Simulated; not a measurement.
# AlH5O3Si: what the fields show

```xyz
10

Al   -0.2086   -0.3439   -0.1632
O    -0.9476   -0.3975    1.3844
Si   -1.3678   -0.4364    3.0431
H    -2.6368   -1.2496    3.2260
H    -0.2624   -1.0661    3.8724
H    -1.6125    0.9733    3.5519
O     1.5279   -0.2856   -0.2801
H     2.0930   -0.2521   -1.0722
O    -1.1216   -0.3465   -1.6472
H    -2.0764   -0.3750   -1.8286
```

All numbers below come from an electronic-structure code, RKS revPBE/6-31G.

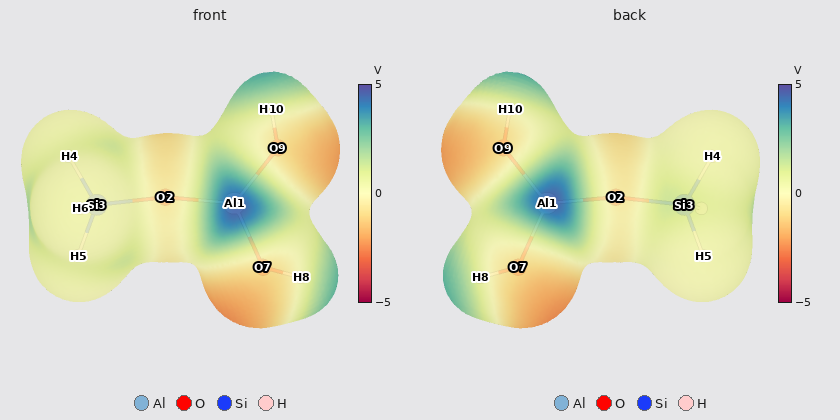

Figure 1. The molecular electrostatic potential painted on the density surface at 0.004 e/bohr³, seen from the front and from behind; red is negative and blue positive.

**Where is the surface potential most negative and most positive?**

The most negative region (about −2.3 V) lies over O7, the most positive (about +4.4 V) over Al1. O7 is a likely acceptor of a hydrogen bond.

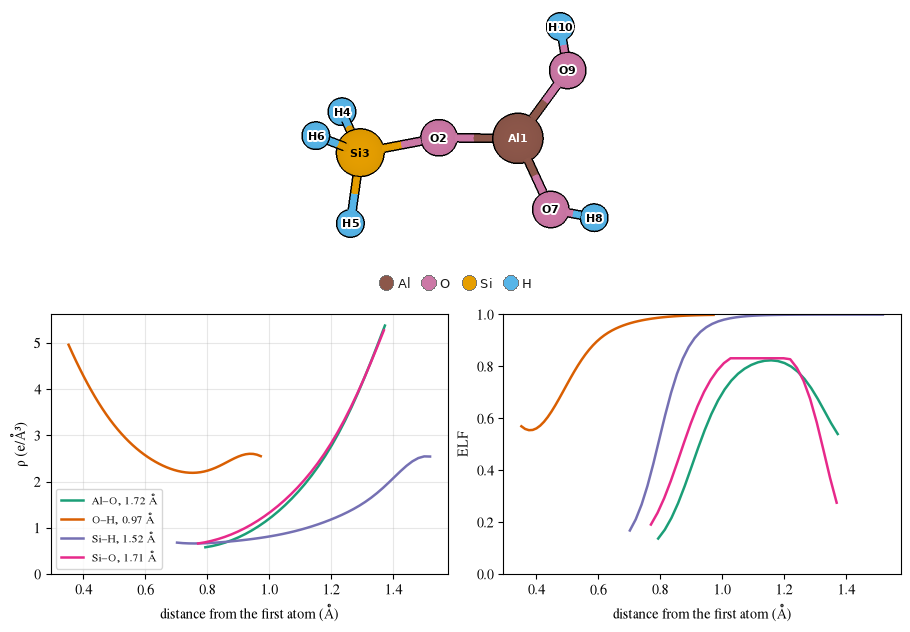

Figure 2. Electron density and electron localisation function along straight lines between neighbouring atoms. The curves leave out the atomic cores. The structure is drawn too.

**What can be read from the curves?**

Al–O (1.72 Å): ρ is about 0.68 e/Å³ halfway; the ELF peaks at about 0.80 in the valence shell of O, 0.6 Å from its nucleus, and is about 0.25 at the midpoint.
O–H (0.97 Å): ρ at the midpoint is about 3.3 e/Å³; the ELF climbs to about 1 towards the hydrogen, as it does in any bond to H; an ordinary covalent bond to hydrogen.
Si–H (1.52 Å): ρ at the midpoint is about 0.66 e/Å³; the ELF climbs to about 1 towards the hydrogen.
Si–O (1.71 Å): ρ is about 0.8 e/Å³ halfway; the ELF peaks at about 0.85 between the atoms, as expected for a shared but strongly polarised pair.

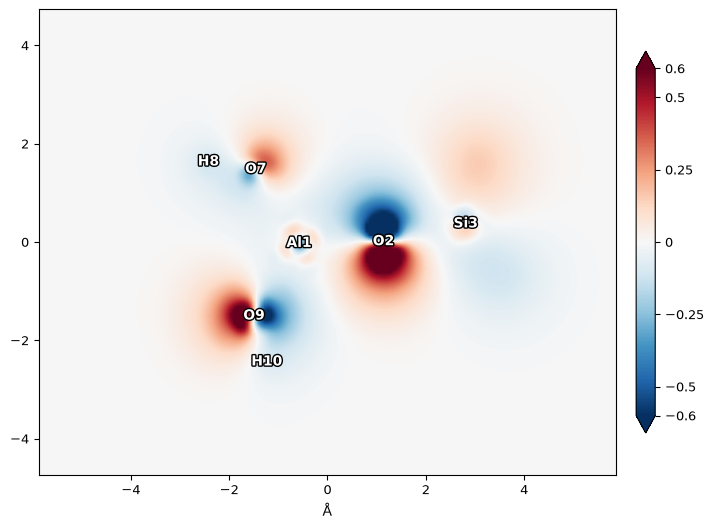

Figure 3. The HOMO−1 on the plane of atoms O7, Al1 and O9 (values in Å⁻³ᐟ²; the overall sign is arbitrary).

**Where does this orbital lie, and at what energy?**

By Hirshfeld shares it lies mainly on O2 (about 50 %), O9 (about 20 %) and H5 (about 5 %). Its energy is −6.70 eV.

Time and hardware: the revPBE/6-31G relaxation behind this (10 atoms in its input) needed 52 s (wall time) on one thread of Arm Neoverse V1, with a peak memory of 0.14 GiB. Command: `dft run input.yaml --threads 1 --pin off --max-ram 2048MiB --backend cpu --events-out ev --progress --plain --runs-dir out`. The host was shared with other jobs. The program was a development build.
